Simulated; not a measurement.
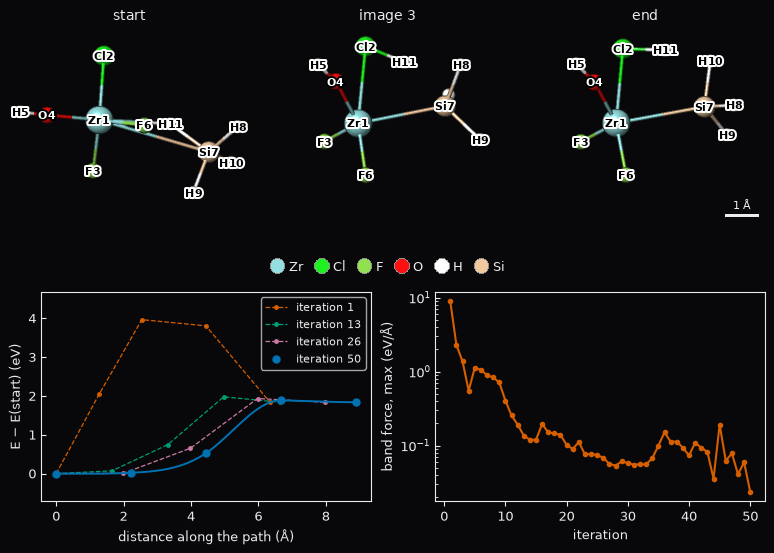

A search for the minimum-energy path of ZrSiH$_{5}$OClF$_{2}$ by the nudged elastic band. Images are numbered from 0 (start) to 4 (end). The plot follows the band through its iterations. The picture is a ball-and-stick view, seen from a free direction.

The calculation used RKS PBE-D4/def2-SVP. Run with 3 movable images; no climbing image; force threshold 0.03 eV/Å; iteration limit 60; starting path through a guess of the saddle point.

Q: Did the band converge, and can the barrier be trusted?

A: The run is converged, with reservations. The band converged in 50 iterations. The largest component of the band force went from 8.9 to 0.024 eV/Å. No image climbed, so unless symmetry puts the highest image on the saddle point, the true maximum along this path can be higher. So few images resolve the path coarsely. The first iteration put the highest image at 3.97 eV. The energy climbs by 1.89 eV to image 3 and then falls by 0.05 eV, so the end point sits at +1.84 eV.

The PBE-D4/def2-SVP path search behind this (11 atoms in its input) took 3.9 min of wall time on 4 threads of Arm Neoverse V2, with a peak memory of 0.21 GiB. Command: `dft run input.yaml --threads 4 --pin off --max-ram 5120MiB --backend cpu --events-out ev --progress --plain --runs-dir out`. The host was shared, and the program was a development build.
